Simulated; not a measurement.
**Geometry relaxation of CuO (charge +1)**

CuO, charge +1, multiplicity 3, SMILES [O]=[Cu+], computed with UKS PBE0-D4/def2-TZVPP.

Figures and captions count atoms from 1; the log counts them from 0 in places.

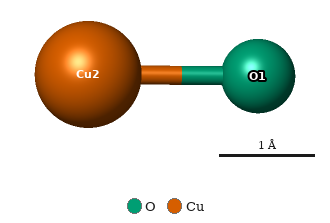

Figure 1. The structure as given in the input (ball-and-stick view, seen on its broad side; atoms are numbered from 1 in the order of the input). Sticks mark near contacts. Bond lengths as drawn: Cu–O 1.79 Å.

**The input**
```yaml
crystal:
  periodic: [false, false, false]
  atoms:
    - { symbol: O, position_ang: [0.0, 0.0, -0.06894956] }
    - { symbol: Cu, position_ang: [0.0, 0.0, 1.72393956] }
magnetization:
  spin_polarized: true
  initial_magnetization: 2
total_charge: 1
basis:
  gaussian: { orbitals: def2-TZVPP }
hamiltonian:
  xc: pbe0
  dispersion: d4
relax:
  f_tol: 0.002
  max_steps: 150
```

Run on 2 threads of Intel Xeon @ 2.50GHz (Skylake/Cascade Lake), 189 GiB of memory available, shared host.

Run as:
```bash
dft run input.yaml --threads 2 --pin off --max-ram 5120MiB --backend cpu --events-out ev --progress --plain --runs-dir out
```

**The program's output**
```
The last accepted step is kept in [file] (removed where the run ends without a failure and the disk answers)
Engine: dft, x86_64-unknown-linux-gnu
Functional definition: PBE0
  parameter a = 0.25
  parameter kappa = 0.804
  parameter beta = 0.06672455060314922
  exchange = (1 - a)*pbe_x(kappa = kappa, mu = beta*pi^2/3) + a*exact_x
  correlation = pbe_c(beta = beta)
754 factors; their error is unknown
mean field evaluation 1: about -46646.7988 eV, gradient 1.2e2 eV
mean field evaluation 2: about -45898.6383 eV, gradient 4.2e2 eV
mean field evaluation 4: about -46615.2083 eV, gradient 1.2e2 eV
mean field evaluation 8: about -46668.0963 eV, gradient 3.0e-1 eV
mean field evaluation 16: about -46668.1431 eV, gradient 5.2e-3 eV
mean field evaluation 32: about -46665.3641 eV, gradient 2.5e1 eV
mean field -46668.14307084 eV, -1715.0226250498 hartree, gradient 1.7e-5 eV, S^2 2.014028; 2 other end points of the search recorded, 0 dependent functions left out
the calculation of the forces begins
reference -46668.14310623 eV, -1715.0226263504 hartree; 19, 17 occupied and 76, 78 virtual orbitals, 754 factors
relax step   1: F+E_penalty+E_count = -46668.15487827 eV  Δ(F+E_penalty+E_count) = +0.000e0 eV  max|allowed force component| = 1.892e-1 eV/Å  Δτ_max = 0.0000 Å  (91 SCF iters, accepted)
these checks for a lower state are left out or cut short: starts, cluster_reference, orbital_swaps, neighbouring_geometries, increment
754 factors; their error is unknown
mean field -46668.14376745 eV, -1715.0226506499 hartree, gradient 1.4e-5 eV, S^2 2.013987; 0 other end points of the search recorded, 0 dependent functions left out
the calculation of the forces begins
reference -46668.14380272 eV, -1715.0226519460 hartree; 19, 17 occupied and 76, 78 virtual orbitals, 754 factors
relax step   2: F+E_penalty+E_count = -46668.15557175 eV  Δ(F+E_penalty+E_count) = -6.935e-4 eV  max|allowed force component| = 1.393e-1 eV/Å  Δτ_max = 0.0021 Å  (45 SCF iters, accepted)
these checks for a lower state are left out or cut short: starts, cluster_reference, orbital_swaps, neighbouring_geometries, increment
754 factors; their error is unknown
mean field -46668.14463388 eV, -1715.0226824904 hartree, gradient 1.6e-5 eV, S^2 2.013869; 0 other end points of the search recorded, 0 dependent functions left out
the calculation of the forces begins
reference -46668.14466880 eV, -1715.0226837737 hartree; 19, 17 occupied and 76, 78 virtual orbitals, 754 factors
relax step   3: F+E_penalty+E_count = -46668.15643008 eV  Δ(F+E_penalty+E_count) = -8.583e-4 eV  max|allowed force component| = 6.883e-3 eV/Å  Δτ_max = 0.0060 Å  (62 SCF iters, accepted)
these checks for a lower state are left out or cut short: starts, cluster_reference, orbital_swaps, neighbouring_geometries, increment
754 factors; their error is unknown
mean field -46668.14463584 eV, -1715.0226825627 hartree, gradient 1.1e-5 eV, S^2 2.013858; 0 other end points of the search recorded, 0 dependent functions left out
the calculation of the forces begins
reference -46668.14467073 eV, -1715.0226838448 hartree; 19, 17 occupied and 76, 78 virtual orbitals, 754 factors
relax step   4: F+E_penalty+E_count = -46668.15643137 eV  Δ(F+E_penalty+E_count) = -1.294e-6 eV  max|allowed force component| = 4.453e-3 eV/Å  Δτ_max = 0.0005 Å  (53 SCF iters, accepted)
these checks for a lower state are left out or cut short: starts, cluster_reference, orbital_swaps, neighbouring_geometries, increment
754 factors; their error is unknown
mean field evaluation 64: about -46668.1446 eV, gradient 1.0e-5 eV
mean field -46668.14463652 eV, -1715.0226825874 hartree, gradient 1.7e-5 eV, S^2 2.013862; 0 other end points of the search recorded, 0 dependent functions left out
the calculation of the forces begins
reference -46668.14467142 eV, -1715.0226838700 hartree; 19, 17 occupied and 76, 78 virtual orbitals, 754 factors
relax step   5: F+E_penalty+E_count = -46668.15643231 eV  Δ(F+E_penalty+E_count) = -9.377e-7 eV  max|allowed force component| = 7.739e-7 eV/Å  Δτ_max = 0.0002 Å  (48 SCF iters, accepted)
754 factors; their error is unknown
mean field evaluation 96: about -46667.6742 eV, gradient 7.3e0 eV
```

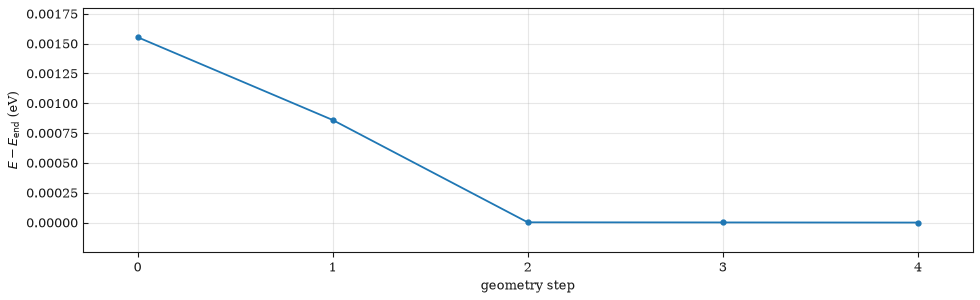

Figure 2. Progress of the relaxation, step by step (the first geometry is step 0 here and step 1 in the log). Over 4 geometry steps the energy falls by 0.002 eV. The largest force component goes from 0.19 to under 0.0001 eV/Å. The largest moves after the best rigid fit, 0.008 Å, are those of O1 and Cu2. By element the largest moves are O 0.008 Å, Cu 0.008 Å. Among the contacts that change: O1–Cu2 1.793 → 1.810 Å. (Atoms are counted from 1 in the order of the input.)

```
mean field -46668.14463652 eV, -1715.0226825874 hartree, gradient 1.7e-5 eV, S^2 2.013862; 3 other end points of the search recorded, 0 dependent functions left out
the calculation of the forces begins
reference -46668.14467142 eV, -1715.0226838700 hartree; 19, 17 occupied and 76, 78 virtual orbitals, 754 factors
Total energy: -46668.15646721 eV, -1715.0231173573 hartree
Atom 0 at     0.000000    -0.000000    -0.077337 Å, force     0.000000    -0.000000    -0.000001 eV/Å
Atom 1 at    -0.000000     0.000000     1.732327 Å, force    -0.000000     0.000000     0.000001 eV/Å
Dipole moment:    -0.000000     0.000000     0.453167 e Å
```

**Trajectory as extended XYZ (Å, eV, eV/Å), 5 frames, from step=1 to step=5**
```
2
Properties=species:S:1:pos:R:3:forces:R:3 step=1 energy=-46668.15488
O     0.0000    0.0000   -0.0689    0.0000   0.0000  -0.1892
Cu    0.0000    0.0000    1.7239    0.0000   0.0000   0.1892
2
Properties=species:S:1:pos:R:3:forces:R:3 step=2 energy=-46668.15557
O     0.0000    0.0000   -0.0711    0.0000   0.0000  -0.1393
Cu    0.0000    0.0000    1.7261    0.0000   0.0000   0.1393
2
Properties=species:S:1:pos:R:3:forces:R:3 step=3 energy=-46668.15643
O     0.0000    0.0000   -0.0770    0.0000   0.0000  -0.0069
Cu    0.0000    0.0000    1.7320    0.0000   0.0000   0.0069
2
Properties=species:S:1:pos:R:3:forces:R:3 step=4 energy=-46668.15643
O     0.0000    0.0000   -0.0775    0.0000   0.0000   0.0045
Cu    0.0000    0.0000    1.7325    0.0000   0.0000  -0.0045
2
Properties=species:S:1:pos:R:3:forces:R:3 step=5 energy=-46668.15643
O     0.0000    0.0000   -0.0773    0.0000   0.0000   0.0000
Cu    0.0000    0.0000    1.7323    0.0000   0.0000   0.0000
```

**Summary**

- outcome: converged
- total energy: −46668.1565 eV
- mean-field energy: −46668.1447 eV
- ⟨S²⟩: 2.014
- SCF solution under orbital rotations: stable
- largest force (length of the vector) at the end: under 0.001 eV/Å
- wall time: 38 s (CPU time 57 s)
- peak memory: 0.21 GiB
